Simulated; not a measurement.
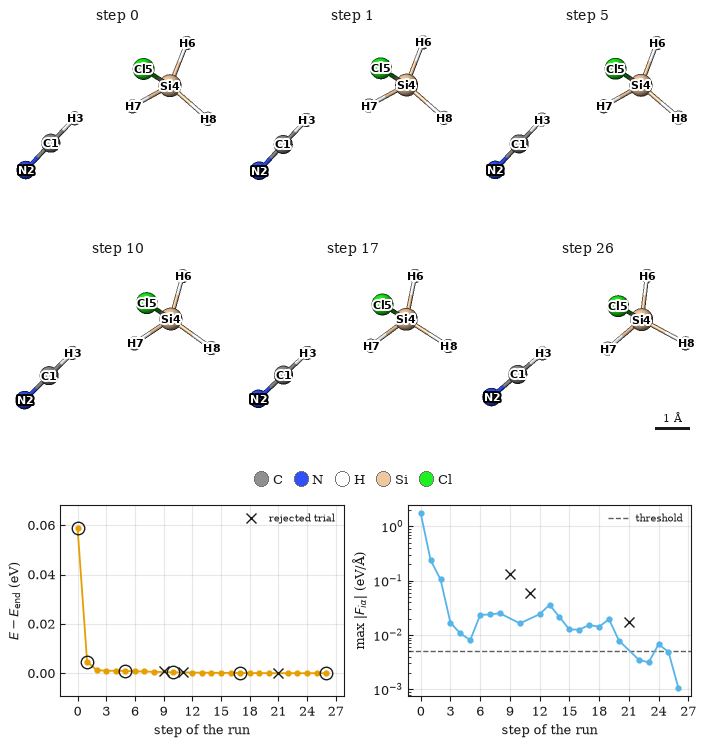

Frames of a relaxation of CH$_{4}$ClNSi, marked on the history of the run. A ball-and-stick model, seen from a free direction.

These are results of an electronic-structure code, RKS PBE0-D4/def2-TZVP, not measurements.

The input:
```yaml
crystal:
  periodic: [false, false, false]
  atoms:
    - {symbol: C, position_ang: [-0.305056, -0.218142, -2.483666]}
    - {symbol: N, position_ang: [-0.731158, -1.013164, -3.225029]}
    - {symbol: H, position_ang: [0.084991, 0.516519, -1.773977]}
    - {symbol: Si, position_ang: [0.154101, 0.034336, 1.578490]}
    - {symbol: Cl, position_ang: [0.687083, 1.670291, 0.376167]}
    - {symbol: H, position_ang: [1.215069, -0.142027, 2.620898]}
    - {symbol: H, position_ang: [0.066362, -1.173002, 0.694084]}
    - {symbol: H, position_ang: [-1.171391, 0.325190, 2.213132]}
basis:
  gaussian: {orbitals: def2-TZVP}
hamiltonian: {xc: pbe0, dispersion: d4}
relax: {f_tol: 0.005, max_steps: 200}
```

Run as
```bash
dft run in.yaml --threads 4 --pin off --events-out ev --progress --plain --max-ram 9574MiB
```

### Describe the path.

Over 23 accepted moves (26 points after the start) the energy falls by 0.059 eV. The largest force component goes from 1.7 to 0.0011 eV/Å. The line search rejected the trial steps at points 9, 11, 21 of the run, counted from 0. The largest moves after the best rigid fit, 0.34 Å, are those of H7 and H8. By element the largest moves are H 0.34 Å, N 0.24 Å, Cl 0.19 Å, C 0.11 Å, Si 0.06 Å. Some distances before and after: Si4–Cl5 2.099 → 2.067 Å, C1–N2 1.168 → 1.146 Å, C1–H3 1.093 → 1.072 Å, Si4–H6 1.498 → 1.479 Å. From step 0 to 1: H3 moves most (0.12 Å), energy −0.054 eV. From step 1 to 5: N2 moves most (0.05 Å), energy −0.004 eV. From step 5 to 10: H7 moves most (0.14 Å), energy −0.001 eV. From step 10 to 17: H atoms move most (0.09 Å), energy 0.000 eV. From step 17 to 26: H atoms move most (0.11 Å), energy 0.000 eV.

Limits of the set-up: the start holds two separate molecules, 2.5 Å apart at their closest, whose relative position is a soft coordinate.

Run time: the PBE0-D4/def2-TZVP relaxation behind this (8 atoms in its input) took 46 s of wall time on 4 threads of Arm Neoverse V2. The host was shared with other jobs. The program was a development build.
